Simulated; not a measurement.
System: the niobium ion Nb⁺, configuration [Ar] 3d10 4s1.5 4p6 4d4 5s0.5 (4s: 1 up, 0.5 down, 4d: 4 up, 0 down, 5s: 0.5 up, 0 down). The calculation used the in-house radial solver at this level: scalar-relativistic Kohn-Sham, PBE, spin-polarised, spherical densities, point nucleus.

```
Z 41
configuration [Ar] 3d10 4s1.5 4p6 4d4 5s0.5
relativity scalar-relativistic
functional pbe,pbe
spin polarised
nucleus point
c 137.035999084
```

The run was one of a batch (task.json lists them), launched with:
```bash
python run_ks.py task.json out
```

Wanted: the screened charge −r V(r) of the Kohn-Sham potential of spin up.

Close to the nucleus it reaches 40.8, near the nuclear charge 41. It falls through 21, midway between the nuclear and the ionic charge, at r = 0.19 bohr, and stands at 1.06 at the end of the plot (r = 10 bohr); the net charge is +1. The exact potential would level off one unit above the net charge.

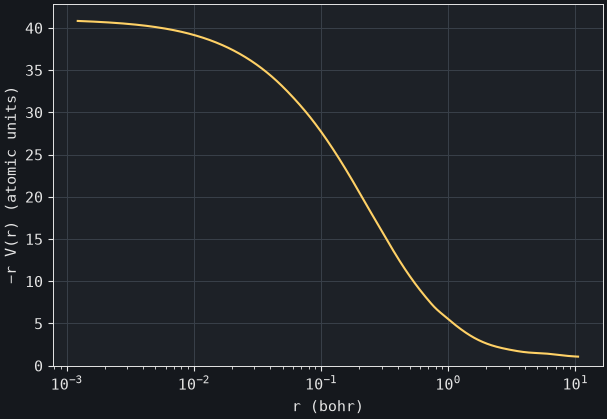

The run behind this took 0.28 s on one thread (processor not recorded).
